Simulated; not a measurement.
# TaNH3Cl2OF: molecular dynamics (part 1 of 4)

The run: molecular dynamics of TaNH3Cl2OF. Method and program: RHF/def2-SVP.

It belongs to a series of runs on one base structure; here: dynamics from the start. Figures and captions count atoms from 1; the log counts them from 0 in places.

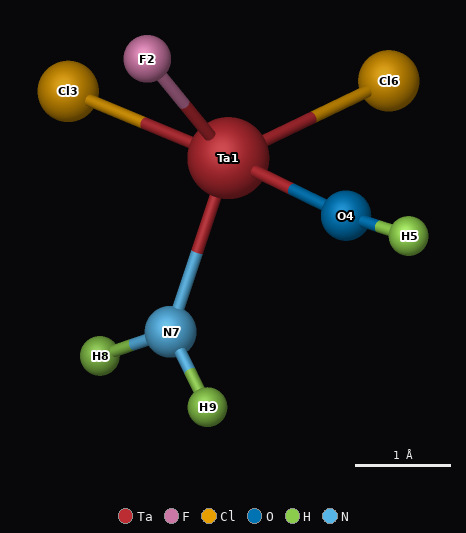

The starting structure (ball-and-stick view, seen at a tilt; atoms are numbered from 1 in the order of the input). Sticks mark near contacts.

Input file
```yaml
crystal:
  periodic: [false, false, false]
  atoms:
    - { symbol: Ta, position_ang: [-0.10572, -0.085295, -0.020838] }
    - { symbol: F, position_ang: [1.770425, -0.091061, -0.025551] }
    - { symbol: Cl, position_ang: [-0.012856, -0.013598, 2.365191] }
    - { symbol: O, position_ang: [-0.142078, -0.241987, -1.875546] }
    - { symbol: H, position_ang: [-0.119904, -0.232803, -2.816744] }
    - { symbol: Cl, position_ang: [-1.396121, 1.875074, -0.071406] }
    - { symbol: "N", position_ang: [-1.058652, -1.776696, 0.150121] }
    - { symbol: H, position_ang: [-1.294514, -2.207433, 1.025183] }
    - { symbol: H, position_ang: [-1.349882, -2.3269, -0.637511] }
basis:
  gaussian: { orbitals: def2-SVP }
hamiltonian:
  xc: hf
md:
  timestep: 0.5
  n_steps: 250
  ensemble: nvt_nose_hoover
  temperature: 100.0
  initial_velocities: maxwell_boltzmann
  seed: 557141
```

Launched with:
```bash
dft run input.yaml --threads 4 --pin off --max-ram 5120MiB --backend cpu --events-out ev --progress --plain --runs-dir out
```

Output
```
Engine: dft, x86_64-unknown-linux-gnu
Functional definition: HF
  exchange = exact_x
  correlation = 0
1297 factors; integrals over basis functions are off by at most 6.7e-4 eV
mean field evaluation 1: about -32800.9659 eV, gradient 6.0e1 eV
mean field evaluation 2: about -32801.1438 eV, gradient 6.0e1 eV
mean field evaluation 4: about -32808.3492 eV, gradient 4.2e0 eV
mean field evaluation 8: about -32808.4277 eV, gradient 3.7e-1 eV
mean field -32808.42823026 eV, -1205.6874991106 hartree, gradient 2.0e-5 eV, S^2 0.000000; 0 other end points of the search recorded, 0 dependent functions left out
the calculation of the forces begins
reference -32808.42823026 eV, -1205.6874991106 hartree; 37, 37 occupied and 88, 88 virtual orbitals, 1297 factors
md step     0: t =     0.00 fs  T =   100.0 K  F+E_penalty+E_count = -32808.42823026 eV  E_kin = 0.090482 eV  conserved = -32808.33774826 eV  (39 SCF iters)
these checks for a lower state are left out or cut short: starts, cluster_reference, orbital_swaps, neighbouring_geometries, increment
1297 factors; integrals over basis functions are off by at most 6.8e-4 eV
mean field evaluation 16: about -32808.1178 eV, gradient 2.9e0 eV
mean field -32808.42794300 eV, -1205.6874885541 hartree, gradient 1.6e-5 eV, S^2 0.000000; 0 other end points of the search recorded, 0 dependent functions left out
the calculation of the forces begins
reference -32808.42794300 eV, -1205.6874885541 hartree; 37, 37 occupied and 88, 88 virtual orbitals, 1297 factors
md step     1: t =     0.50 fs  T =    99.7 K  F+E_penalty+E_count = -32808.42794300 eV  E_kin = 0.090197 eV  conserved = -32808.33774569 eV  (42 SCF iters)
[... from here on the SCF iterations and repeated set-up lines of each step are left out, up to the last step ...]
md step     2: t =     1.00 fs  T =    98.8 K  F+E_penalty+E_count = -32808.42713462 eV  E_kin = 0.089397 eV  conserved = -32808.33773741 eV  (43 SCF iters)
md step     3: t =     1.50 fs  T =    97.5 K  F+E_penalty+E_count = -32808.42593433 eV  E_kin = 0.088207 eV  conserved = -32808.33772755 eV  (43 SCF iters)
md step     4: t =     2.00 fs  T =    95.9 K  F+E_penalty+E_count = -32808.42449590 eV  E_kin = 0.086776 eV  conserved = -32808.33772068 eV  (42 SCF iters)
md step     5: t =     2.50 fs  T =    94.2 K  F+E_penalty+E_count = -32808.42292710 eV  E_kin = 0.085208 eV  conserved = -32808.33771934 eV  (42 SCF iters)
md step     6: t =     3.00 fs  T =    92.3 K  F+E_penalty+E_count = -32808.42125046 eV  E_kin = 0.083529 eV  conserved = -32808.33772269 eV  (42 SCF iters)
md step     7: t =     3.50 fs  T =    90.3 K  F+E_penalty+E_count = -32808.41941585 eV  E_kin = 0.081691 eV  conserved = -32808.33772717 eV  (43 SCF iters)
md step     8: t =     4.00 fs  T =    88.0 K  F+E_penalty+E_count = -32808.41735546 eV  E_kin = 0.079630 eV  conserved = -32808.33772857 eV  (43 SCF iters)
md step     9: t =     4.50 fs  T =    85.5 K  F+E_penalty+E_count = -32808.41504868 eV  E_kin = 0.077329 eV  conserved = -32808.33772451 eV  (43 SCF iters)
md step    10: t =     5.00 fs  T =    82.7 K  F+E_penalty+E_count = -32808.41255808 eV  E_kin = 0.074849 eV  conserved = -32808.33771605 eV  (43 SCF iters)
md step    11: t =     5.50 fs  T =    79.9 K  F+E_penalty+E_count = -32808.41001402 eV  E_kin = 0.072317 eV  conserved = -32808.33770698 eV  (43 SCF iters)
md step    12: t =     6.00 fs  T =    77.2 K  F+E_penalty+E_count = -32808.40755594 eV  E_kin = 0.069868 eV  conserved = -32808.33770175 eV  (42 SCF iters)
md step    13: t =     6.50 fs  T =    74.7 K  F+E_penalty+E_count = -32808.40526448 eV  E_kin = 0.067579 eV  conserved = -32808.33770274 eV  (43 SCF iters)
md step    14: t =     7.00 fs  T =    72.3 K  F+E_penalty+E_count = -32808.40312465 eV  E_kin = 0.065438 eV  conserved = -32808.33770897 eV  (43 SCF iters)
md step    15: t =     7.50 fs  T =    70.0 K  F+E_penalty+E_count = -32808.40104099 eV  E_kin = 0.063352 eV  conserved = -32808.33771671 eV  (42 SCF iters)
md step    16: t =     8.00 fs  T =    67.6 K  F+E_penalty+E_count = -32808.39889456 eV  E_kin = 0.061207 eV  conserved = -32808.33772172 eV  (43 SCF iters)
md step    17: t =     8.50 fs  T =    65.1 K  F+E_penalty+E_count = -32808.39660810 eV  E_kin = 0.058928 eV  conserved = -32808.33772163 eV  (43 SCF iters)
md step    18: t =     9.00 fs  T =    62.5 K  F+E_penalty+E_count = -32808.39418315 eV  E_kin = 0.056515 eV  conserved = -32808.33771697 eV  (39 SCF iters)
md step    19: t =     9.50 fs  T =    59.7 K  F+E_penalty+E_count = -32808.39169200 eV  E_kin = 0.054039 eV  conserved = -32808.33771067 eV  (43 SCF iters)
md step    20: t =    10.00 fs  T =    57.0 K  F+E_penalty+E_count = -32808.38923230 eV  E_kin = 0.051593 eV  conserved = -32808.33770627 eV  (43 SCF iters)
md step    21: t =    10.50 fs  T =    54.4 K  F+E_penalty+E_count = -32808.38687241 eV  E_kin = 0.049243 eV  conserved = -32808.33770592 eV  (43 SCF iters)
md step    22: t =    11.00 fs  T =    51.9 K  F+E_penalty+E_count = -32808.38461833 eV  E_kin = 0.046996 eV  conserved = -32808.33770919 eV  (43 SCF iters)
md step    23: t =    11.50 fs  T =    49.5 K  F+E_penalty+E_count = -32808.38242033 eV  E_kin = 0.044805 eV  conserved = -32808.33771331 eV  (43 SCF iters)
md step    24: t =    12.00 fs  T =    47.1 K  F+E_penalty+E_count = -32808.38021472 eV  E_kin = 0.042609 eV  conserved = -32808.33771509 eV  (43 SCF iters)
md step    25: t =    12.50 fs  T =    44.6 K  F+E_penalty+E_count = -32808.37797464 eV  E_kin = 0.040384 eV  conserved = -32808.33771252 eV  (43 SCF iters)
md step    26: t =    13.00 fs  T =    42.2 K  F+E_penalty+E_count = -32808.37574025 eV  E_kin = 0.038169 eV  conserved = -32808.33770621 eV  (43 SCF iters)
md step    27: t =    13.50 fs  T =    39.9 K  F+E_penalty+E_count = -32808.37360935 eV  E_kin = 0.036058 eV  conserved = -32808.33769889 eV  (43 SCF iters)
md step    28: t =    14.00 fs  T =    37.8 K  F+E_penalty+E_count = -32808.37169542 eV  E_kin = 0.034163 eV  conserved = -32808.33769377 eV  (43 SCF iters)
md step    29: t =    14.50 fs  T =    36.0 K  F+E_penalty+E_count = -32808.37007834 eV  E_kin = 0.032560 eV  conserved = -32808.33769265 eV  (43 SCF iters)
md step    30: t =    15.00 fs  T =    34.6 K  F+E_penalty+E_count = -32808.36877630 eV  E_kin = 0.031270 eV  conserved = -32808.33769517 eV  (43 SCF iters)
md step    31: t =    15.50 fs  T =    33.4 K  F+E_penalty+E_count = -32808.36775096 eV  E_kin = 0.030255 eV  conserved = -32808.33769935 eV  (42 SCF iters)
md step    32: t =    16.00 fs  T =    32.6 K  F+E_penalty+E_count = -32808.36693728 eV  E_kin = 0.029453 eV  conserved = -32808.33770302 eV  (43 SCF iters)
md step    33: t =    16.50 fs  T =    31.8 K  F+E_penalty+E_count = -32808.36627737 eV  E_kin = 0.028807 eV  conserved = -32808.33770497 eV  (43 SCF iters)
md step    34: t =    17.00 fs  T =    31.3 K  F+E_penalty+E_count = -32808.36573959 eV  E_kin = 0.028286 eV  conserved = -32808.33770537 eV  (43 SCF iters)
md step    35: t =    17.50 fs  T =    30.8 K  F+E_penalty+E_count = -32808.36531613 eV  E_kin = 0.027879 eV  conserved = -32808.33770540 eV  (43 SCF iters)
md step    36: t =    18.00 fs  T =    30.5 K  F+E_penalty+E_count = -32808.36500512 eV  E_kin = 0.027585 eV  conserved = -32808.33770638 eV  (43 SCF iters)
md step    37: t =    18.50 fs  T =    30.3 K  F+E_penalty+E_count = -32808.36479027 eV  E_kin = 0.027387 eV  conserved = -32808.33770893 eV  (39 SCF iters)
md step    38: t =    19.00 fs  T =    30.1 K  F+E_penalty+E_count = -32808.36463107 eV  E_kin = 0.027244 eV  conserved = -32808.33771262 eV  (43 SCF iters)
md step    39: t =    19.50 fs  T =    29.9 K  F+E_penalty+E_count = -32808.36446953 eV  E_kin = 0.027099 eV  conserved = -32808.33771620 eV  (43 SCF iters)
md step    40: t =    20.00 fs  T =    29.7 K  F+E_penalty+E_count = -32808.36424940 eV  E_kin = 0.026898 eV  conserved = -32808.33771837 eV  (43 SCF iters)
md step    41: t =    20.50 fs  T =    29.4 K  F+E_penalty+E_count = -32808.36393601 eV  E_kin = 0.026607 eV  conserved = -32808.33771857 eV  (43 SCF iters)
md step    42: t =    21.00 fs  T =    29.0 K  F+E_penalty+E_count = -32808.36352470 eV  E_kin = 0.026220 eV  conserved = -32808.33771729 eV  (43 SCF iters)
md step    43: t =    21.50 fs  T =    28.5 K  F+E_penalty+E_count = -32808.36303392 eV  E_kin = 0.025754 eV  conserved = -32808.33771549 eV  (43 SCF iters)
md step    44: t =    22.00 fs  T =    27.9 K  F+E_penalty+E_count = -32808.36249071 eV  E_kin = 0.025236 eV  conserved = -32808.33771381 eV  (43 SCF iters)
md step    45: t =    22.50 fs  T =    27.3 K  F+E_penalty+E_count = -32808.36192105 eV  E_kin = 0.024693 eV  conserved = -32808.33771212 eV  (43 SCF iters)
md step    46: t =    23.00 fs  T =    26.7 K  F+E_penalty+E_count = -32808.36135192 eV  E_kin = 0.024151 eV  conserved = -32808.33770981 eV  (43 SCF iters)
md step    47: t =    23.50 fs  T =    26.1 K  F+E_penalty+E_count = -32808.36082022 eV  E_kin = 0.023647 eV  conserved = -32808.33770655 eV  (43 SCF iters)
md step    48: t =    24.00 fs  T =    25.7 K  F+E_penalty+E_count = -32808.36037726 eV  E_kin = 0.023234 eV  conserved = -32808.33770286 eV  (43 SCF iters)
md step    49: t =    24.50 fs  T =    25.4 K  F+E_penalty+E_count = -32808.36008098 eV  E_kin = 0.022966 eV  conserved = -32808.33769986 eV  (43 SCF iters)
md step    50: t =    25.00 fs  T =    25.3 K  F+E_penalty+E_count = -32808.35997876 eV  E_kin = 0.022892 eV  conserved = -32808.33769859 eV  (43 SCF iters)
md step    51: t =    25.50 fs  T =    25.5 K  F+E_penalty+E_count = -32808.36009144 eV  E_kin = 0.023032 eV  conserved = -32808.33769928 eV  (43 SCF iters)
md step    52: t =    26.00 fs  T =    25.8 K  F+E_penalty+E_count = -32808.36040922 eV  E_kin = 0.023376 eV  conserved = -32808.33770122 eV  (43 SCF iters)
md step    53: t =    26.50 fs  T =    26.4 K  F+E_penalty+E_count = -32808.36090256 eV  E_kin = 0.023898 eV  conserved = -32808.33770311 eV  (43 SCF iters)
md step    54: t =    27.00 fs  T =    27.2 K  F+E_penalty+E_count = -32808.36154216 eV  E_kin = 0.024569 eV  conserved = -32808.33770383 eV  (43 SCF iters)
md step    55: t =    27.50 fs  T =    28.0 K  F+E_penalty+E_count = -32808.36231598 eV  E_kin = 0.025377 eV  conserved = -32808.33770326 eV  (43 SCF iters)
md step    56: t =    28.00 fs  T =    29.1 K  F+E_penalty+E_count = -32808.36323210 eV  E_kin = 0.026331 eV  conserved = -32808.33770219 eV  (40 SCF iters)
md step    57: t =    28.50 fs  T =    30.3 K  F+E_penalty+E_count = -32808.36430451 eV  E_kin = 0.027442 eV  conserved = -32808.33770235 eV  (43 SCF iters)
md step    58: t =    29.00 fs  T =    31.7 K  F+E_penalty+E_count = -32808.36552775 eV  E_kin = 0.028703 eV  conserved = -32808.33770503 eV  (43 SCF iters)
md step    59: t =    29.50 fs  T =    33.2 K  F+E_penalty+E_count = -32808.36685743 eV  E_kin = 0.030072 eV  conserved = -32808.33771014 eV  (44 SCF iters)
md step    60: t =    30.00 fs  T =    34.8 K  F+E_penalty+E_count = -32808.36821230 eV  E_kin = 0.031469 eV  conserved = -32808.33771588 eV  (43 SCF iters)
md step    61: t =    30.50 fs  T =    36.3 K  F+E_penalty+E_count = -32808.36950242 eV  E_kin = 0.032806 eV  conserved = -32808.33771955 eV  (43 SCF iters)
md step    62: t =    31.00 fs  T =    37.6 K  F+E_penalty+E_count = -32808.37067049 eV  E_kin = 0.034028 eV  conserved = -32808.33771917 eV  (43 SCF iters)
md step    63: t =    31.50 fs  T =    38.8 K  F+E_penalty+E_count = -32808.37172213 eV  E_kin = 0.035141 eV  conserved = -32808.33771481 eV  (42 SCF iters)
md step    64: t =    32.00 fs  T =    40.0 K  F+E_penalty+E_count = -32808.37272493 eV  E_kin = 0.036210 eV  conserved = -32808.33770866 eV  (42 SCF iters)
md step    65: t =    32.50 fs  T =    41.3 K  F+E_penalty+E_count = -32808.37377445 eV  E_kin = 0.037327 eV  conserved = -32808.33770391 eV  (43 SCF iters)
md step    66: t =    33.00 fs  T =    42.6 K  F+E_penalty+E_count = -32808.37494500 eV  E_kin = 0.038565 eV  conserved = -32808.33770289 eV  (43 SCF iters)
md step    67: t =    33.50 fs  T =    44.1 K  F+E_penalty+E_count = -32808.37625313 eV  E_kin = 0.039939 eV  conserved = -32808.33770580 eV  (43 SCF iters)
md step    68: t =    34.00 fs  T =    45.8 K  F+E_penalty+E_count = -32808.37765442 eV  E_kin = 0.041409 eV  conserved = -32808.33771055 eV  (43 SCF iters)
md step    69: t =    34.50 fs  T =    47.4 K  F+E_penalty+E_count = -32808.37907562 eV  E_kin = 0.042904 eV  conserved = -32808.33771392 eV  (43 SCF iters)
md step    70: t =    35.00 fs  T =    49.0 K  F+E_penalty+E_count = -32808.38046414 eV  E_kin = 0.044374 eV  conserved = -32808.33771345 eV  (43 SCF iters)
md step    71: t =    35.50 fs  T =    50.6 K  F+E_penalty+E_count = -32808.38182588 eV  E_kin = 0.045826 eV  conserved = -32808.33770903 eV  (42 SCF iters)
md step    72: t =    36.00 fs  T =    52.3 K  F+E_penalty+E_count = -32808.38322696 eV  E_kin = 0.047322 eV  conserved = -32808.33770323 eV  (42 SCF iters)
md step    73: t =    36.50 fs  T =    54.1 K  F+E_penalty+E_count = -32808.38475434 eV  E_kin = 0.048946 eV  conserved = -32808.33770002 eV  (42 SCF iters)
md step    74: t =    37.00 fs  T =    56.1 K  F+E_penalty+E_count = -32808.38645490 eV  E_kin = 0.050743 eV  conserved = -32808.33770248 eV  (42 SCF iters)
md step    75: t =    37.50 fs  T =    58.2 K  F+E_penalty+E_count = -32808.38828852 eV  E_kin = 0.052671 eV  conserved = -32808.33771079 eV  (39 SCF iters)
md step    76: t =    38.00 fs  T =    60.3 K  F+E_penalty+E_count = -32808.39012571 eV  E_kin = 0.054605 eV  conserved = -32808.33772187 eV  (43 SCF iters)
md step    77: t =    38.50 fs  T =    62.3 K  F+E_penalty+E_count = -32808.39179533 eV  E_kin = 0.056379 eV  conserved = -32808.33773093 eV  (43 SCF iters)
md step    78: t =    39.00 fs  T =    63.9 K  F+E_penalty+E_count = -32808.39315754 eV  E_kin = 0.057856 eV  conserved = -32808.33773430 eV  (43 SCF iters)
md step    79: t =    39.50 fs  T =    65.2 K  F+E_penalty+E_count = -32808.39416043 eV  E_kin = 0.058984 eV  conserved = -32808.33773140 eV  (43 SCF iters)
md step    80: t =    40.00 fs  T =    66.1 K  F+E_penalty+E_count = -32808.39484877 eV  E_kin = 0.059803 eV  conserved = -32808.33772504 eV  (43 SCF iters)
md step    81: t =    40.50 fs  T =    66.8 K  F+E_penalty+E_count = -32808.39532094 eV  E_kin = 0.060409 eV  conserved = -32808.33771967 eV  (43 SCF iters)
md step    82: t =    41.00 fs  T =    67.3 K  F+E_penalty+E_count = -32808.39565971 eV  E_kin = 0.060878 eV  conserved = -32808.33771883 eV  (43 SCF iters)
md step    83: t =    41.50 fs  T =    67.7 K  F+E_penalty+E_count = -32808.39587698 eV  E_kin = 0.061223 eV  conserved = -32808.33772331 eV  (43 SCF iters)
md step    84: t =    42.00 fs  T =    67.8 K  F+E_penalty+E_count = -32808.39590288 eV  E_kin = 0.061376 eV  conserved = -32808.33773046 eV  (43 SCF iters)
md step    85: t =    42.50 fs  T =    67.7 K  F+E_penalty+E_count = -32808.39562683 eV  E_kin = 0.061230 eV  conserved = -32808.33773555 eV  (43 SCF iters)
md step    86: t =    43.00 fs  T =    67.1 K  F+E_penalty+E_count = -32808.39496898 eV  E_kin = 0.060709 eV  conserved = -32808.33773481 eV  (43 SCF iters)
md step    87: t =    43.50 fs  T =    66.1 K  F+E_penalty+E_count = -32808.39394044 eV  E_kin = 0.059823 eV  conserved = -32808.33772714 eV  (43 SCF iters)
md step    88: t =    44.00 fs  T =    64.9 K  F+E_penalty+E_count = -32808.39265847 eV  E_kin = 0.058687 eV  conserved = -32808.33771547 eV  (42 SCF iters)
md step    89: t =    44.50 fs  T =    63.5 K  F+E_penalty+E_count = -32808.39130245 eV  E_kin = 0.057474 eV  conserved = -32808.33770501 eV  (42 SCF iters)
md step    90: t =    45.00 fs  T =    62.3 K  F+E_penalty+E_count = -32808.39003386 eV  E_kin = 0.056341 eV  conserved = -32808.33770041 eV  (43 SCF iters)
md step    91: t =    45.50 fs  T =    61.2 K  F+E_penalty+E_count = -32808.38892476 eV  E_kin = 0.055360 eV  conserved = -32808.33770308 eV  (43 SCF iters)
md step    92: t =    46.00 fs  T =    60.2 K  F+E_penalty+E_count = -32808.38793605 eV  E_kin = 0.054493 eV  conserved = -32808.33771035 eV  (43 SCF iters)
md step    93: t =    46.50 fs  T =    59.3 K  F+E_penalty+E_count = -32808.38695736 eV  E_kin = 0.053636 eV  conserved = -32808.33771727 eV  (43 SCF iters)
md step    94: t =    47.00 fs  T =    58.2 K  F+E_penalty+E_count = -32808.38588277 eV  E_kin = 0.052687 eV  conserved = -32808.33771956 eV  (39 SCF iters)
md step    95: t =    47.50 fs  T =    57.0 K  F+E_penalty+E_count = -32808.38467693 eV  E_kin = 0.051611 eV  conserved = -32808.33771601 eV  (43 SCF iters)
md step    96: t =    48.00 fs  T =    55.8 K  F+E_penalty+E_count = -32808.38339416 eV  E_kin = 0.050460 eV  conserved = -32808.33770897 eV  (42 SCF iters)
md step    97: t =    48.50 fs  T =    54.5 K  F+E_penalty+E_count = -32808.38214253 eV  E_kin = 0.049338 eV  conserved = -32808.33770283 eV  (43 SCF iters)
md step    98: t =    49.00 fs  T =    53.4 K  F+E_penalty+E_count = -32808.38101638 eV  E_kin = 0.048336 eV  conserved = -32808.33770142 eV  (42 SCF iters)
md step    99: t =    49.50 fs  T =    52.5 K  F+E_penalty+E_count = -32808.38003695 eV  E_kin = 0.047473 eV  conserved = -32808.33770585 eV  (42 SCF iters)
md step   100: t =    50.00 fs  T =    51.6 K  F+E_penalty+E_count = -32808.37913496 eV  E_kin = 0.046683 eV  conserved = -32808.33771392 eV  (43 SCF iters)
md step   101: t =    50.50 fs  T =    50.7 K  F+E_penalty+E_count = -32808.37818488 eV  E_kin = 0.045846 eV  conserved = -32808.33772123 eV  (42 SCF iters)
md step   102: t =    51.00 fs  T =    49.6 K  F+E_penalty+E_count = -32808.37707268 eV  E_kin = 0.044850 eV  conserved = -32808.33772365 eV  (43 SCF iters)
md step   103: t =    51.50 fs  T =    48.3 K  F+E_penalty+E_count = -32808.37575961 eV  E_kin = 0.043658 eV  conserved = -32808.33771964 eV  (43 SCF iters)
md step   104: t =    52.00 fs  T =    46.8 K  F+E_penalty+E_count = -32808.37430615 eV  E_kin = 0.042328 eV  conserved = -32808.33771111 eV  (43 SCF iters)
md step   105: t =    52.50 fs  T =    45.3 K  F+E_penalty+E_count = -32808.37284292 eV  E_kin = 0.040986 eV  conserved = -32808.33770226 eV  (43 SCF iters)
md step   106: t =    53.00 fs  T =    43.9 K  F+E_penalty+E_count = -32808.37150638 eV  E_kin = 0.039765 eV  conserved = -32808.33769707 eV  (43 SCF iters)
md step   107: t =    53.50 fs  T =    42.8 K  F+E_penalty+E_count = -32808.37037728 eV  E_kin = 0.038745 eV  conserved = -32808.33769709 eV  (43 SCF iters)
md step   108: t =    54.00 fs  T =    41.9 K  F+E_penalty+E_count = -32808.36945661 eV  E_kin = 0.037928 eV  conserved = -32808.33770074 eV  (43 SCF iters)
md step   109: t =    54.50 fs  T =    41.2 K  F+E_penalty+E_count = -32808.36868911 eV  E_kin = 0.037263 eV  conserved = -32808.33770463 eV  (43 SCF iters)
md step   110: t =    55.00 fs  T =    40.6 K  F+E_penalty+E_count = -32808.36801509 eV  E_kin = 0.036694 eV  conserved = -32808.33770571 eV  (43 SCF iters)
md step   111: t =    55.50 fs  T =    40.0 K  F+E_penalty+E_count = -32808.36741723 eV  E_kin = 0.036204 eV  conserved = -32808.33770308 eV  (43 SCF iters)
md step   112: t =    56.00 fs  T =    39.6 K  F+E_penalty+E_count = -32808.36693506 eV  E_kin = 0.035833 eV  conserved = -32808.33769831 eV  (43 SCF iters)
md step   113: t =    56.50 fs  T =    39.4 K  F+E_penalty+E_count = -32808.36664107 eV  E_kin = 0.035649 eV  conserved = -32808.33769441 eV  (38 SCF iters)
md step   114: t =    57.00 fs  T =    39.5 K  F+E_penalty+E_count = -32808.36659435 eV  E_kin = 0.035710 eV  conserved = -32808.33769411 eV  (42 SCF iters)
md step   115: t =    57.50 fs  T =    39.8 K  F+E_penalty+E_count = -32808.36679861 eV  E_kin = 0.036019 eV  conserved = -32808.33769830 eV  (42 SCF iters)
md step   116: t =    58.00 fs  T =    40.4 K  F+E_penalty+E_count = -32808.36718784 eV  E_kin = 0.036512 eV  conserved = -32808.33770552 eV  (42 SCF iters)
md step   117: t =    58.50 fs  T =    41.0 K  F+E_penalty+E_count = -32808.36764766 eV  E_kin = 0.037079 eV  conserved = -32808.33771319 eV  (42 SCF iters)
md step   118: t =    59.00 fs  T =    41.6 K  F+E_penalty+E_count = -32808.36805828 eV  E_kin = 0.037601 eV  conserved = -32808.33771844 eV  (42 SCF iters)
md step   119: t =    59.50 fs  T =    42.0 K  F+E_penalty+E_count = -32808.36833687 eV  E_kin = 0.037998 eV  conserved = -32808.33772016 eV  (42 SCF iters)
md step   120: t =    60.00 fs  T =    42.3 K  F+E_penalty+E_count = -32808.36845513 eV  E_kin = 0.038240 eV  conserved = -32808.33771917 eV  (42 SCF iters)
```

Timing: the run behind this (9 atoms in its input) needed 5.8 min of wall time on 4 threads of Intel Xeon at 2.6 GHz (Ice Lake), with a peak memory of 0.32 GiB. The host was shared with other jobs. The program was a development build.
